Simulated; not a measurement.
# C$_{2}$H$_{6}$F$_{2}$Si: what the fields show

| atom | x (Å) | y (Å) | z (Å) |
| --- | --- | --- | --- |
| C | -1.3098 | -2.1915 | -0.3731 |
| C | -0.6814 | -1.0695 | 0.4766 |
| F | -1.7218 | 1.0608 | -1.0993 |
| F | -3.1273 | 0.3139 | 0.9337 |
| Si | -1.6179 | 0.5406 | 0.4209 |
| H | -0.7233 | -3.1146 | -0.3070 |
| H | -2.3280 | -2.4166 | -0.0381 |
| H | -1.3637 | -1.9035 | -1.4285 |
| H | 0.3495 | -0.8739 | 0.1487 |
| H | -0.6071 | -1.3827 | 1.5278 |
| H | -1.0123 | 1.6196 | 1.2360 |

Geometry: B3LYP/6-31G*.

These are results of isolated molecule in a Gaussian basis; Kohn-Sham density functional theory, functional PBE0, not measurements.

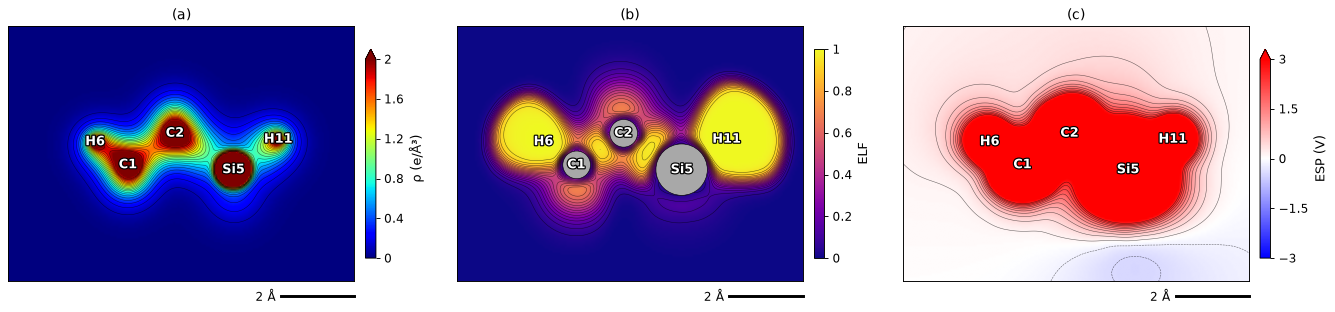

Figure 1. (a) electron density; (b) ELF; (c) molecular electrostatic potential on the plane of atoms C1, C2 and Si5. Grey discs cover the atomic cores in the ELF map.

Q: Read the bonding off the picture.

A: Atoms in the plane: C, Si and H. C–C (1.54 Å): the density is about 1.6 e/Å³ at the midpoint; the ELF peaks at about 0.95 between the atoms; a shared electron pair. C–Si (1.86 Å): ρ is about 1 e/Å³ halfway; the ELF peaks at about 0.95 between the atoms; a shared electron pair. C–H (1.10 Å): the density is about 2 e/Å³ at the midpoint; the ELF climbs to about 1 towards the hydrogen, as it does in any bond to H (an ordinary covalent bond to hydrogen). Si–H (1.48 Å): the density is about 0.85 e/Å³ at the midpoint; the ELF climbs to about 1 towards the hydrogen. In this plane, outside the dense part of the molecule, the potential is most negative (−0.5 V) near F3, which lies off the plane.

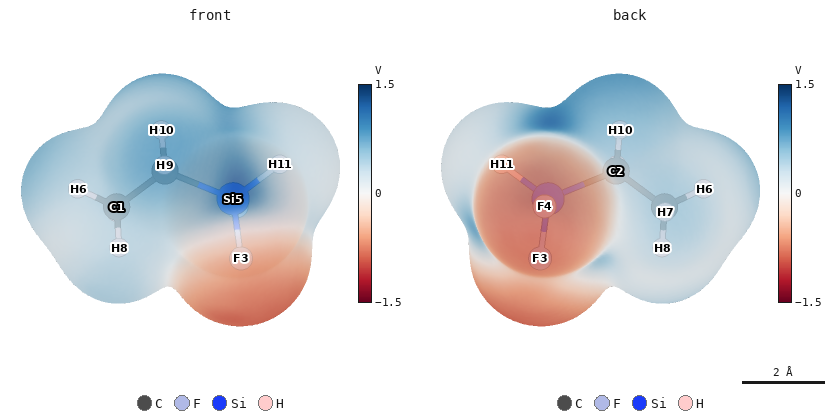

Figure 2. The molecular electrostatic potential painted on the density surface at 0.001 e/bohr³, seen from the front and from behind; the colour scale runs from red (negative) to blue (positive).

Q: Where is the surface potential most negative and most positive?

A: The most negative region (about −0.9 V) lies over F3 and F4, the most positive (about +1.1 V) over Si5.

Q: How polar is the molecule by this calculation?

A: Its dipole moment is 2.25 D.

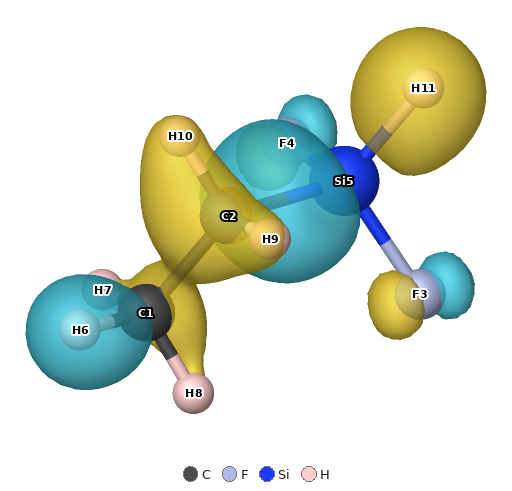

Figure 3. The HOMO at ±0.15 Å⁻³ᐟ² (yellow and cyan are the two phases), seen at an oblique angle.

Q: Describe this orbital and give its energy.

A: It lies mainly on C2 (about 30 %), Si5 (about 20 %), H11 (about 10 %), C1 (about 10 %) and H6 (about 5 %). Its energy is −8.88 eV.

Timing: the run behind this (11 atoms in its input) took 21 s (wall time) on one thread of Arm Neoverse V1. Command: `dft run input.yaml --threads 1 --pin off --max-ram 2610MiB --events-out events.jsonl --progress --plain --runs-dir runs`. The host was shared, so the time is rough. The program was a development build.
